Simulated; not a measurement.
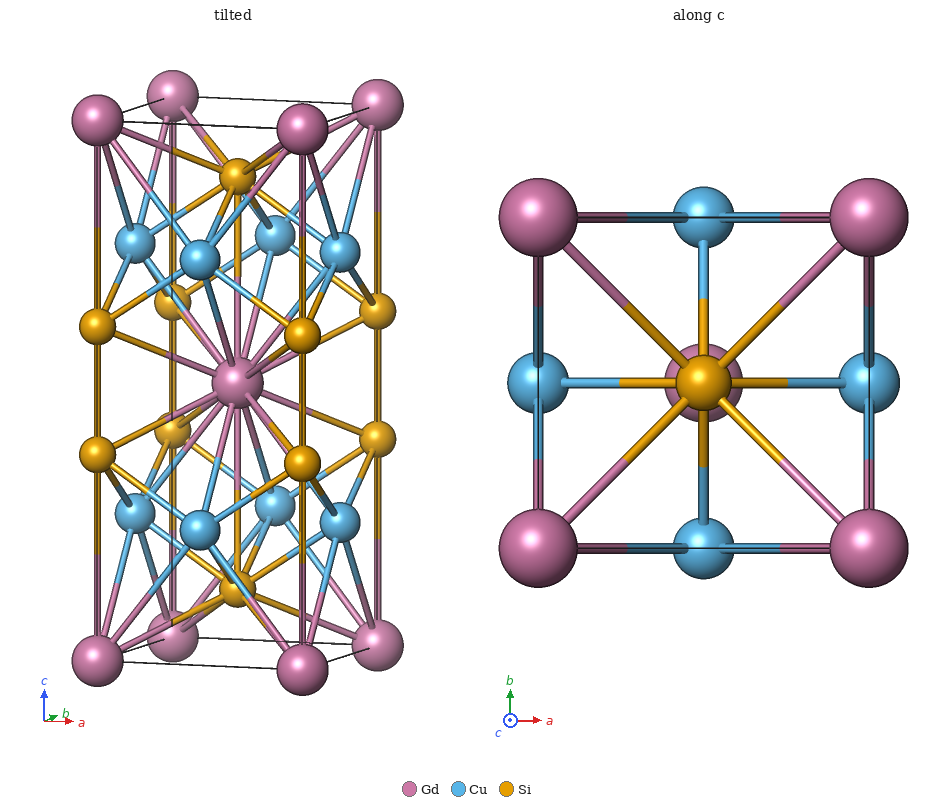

Ball-and-stick drawing of the structure, looking slightly off an axis and along the c axis. The edges of the conventional unit cell are marked.

Cell constants: a = 3.952 Å, b = 3.952 Å, c = 9.856 Å, α = 90.00°, β = 90.00°, γ = 90.00°.

Bonding distances used: Cu–Gd up to 3.48 Å, Cu–Si up to 2.98 Å, Gd–Si up to 3.82 Å, Si–Si up to 2.58 Å (cut-off distances).

Question: What is the formula unit?

Answer: GdCu2Si2. The cell holds 2 Gd, 4 Cu, 4 Si, counting shared atoms by their share.

Question: Lattice type?

Answer: Body-centred tetragonal.

Question: Which of the 230 space groups is it?

Answer: I4/mmm (No. 139), with Gd on 2a, Cu on 4d and Si on 4e.

Question: Which prototype does it follow?

Answer: ThCr₂Si₂ type.

The cell started as a structure type known for this compound. It was relaxed at fixed volume with DFT PBE, spin-orbit coupling, plane waves, PAW.

At this level of theory the cell isn't at rest (compressed, at 5 GPa), so its distances can differ from those at equilibrium, the more so the softer the solid.

Time and hardware: the PBE fixed-volume relaxation with spin-orbit coupling behind this (5 atoms in its input) took 4 min (wall time) on 4 threads of Intel Xeon 6975P-C (Granite Rapids), with a peak memory of 1.7 GiB. The host was shared, so the time is rough. The program was a development build.
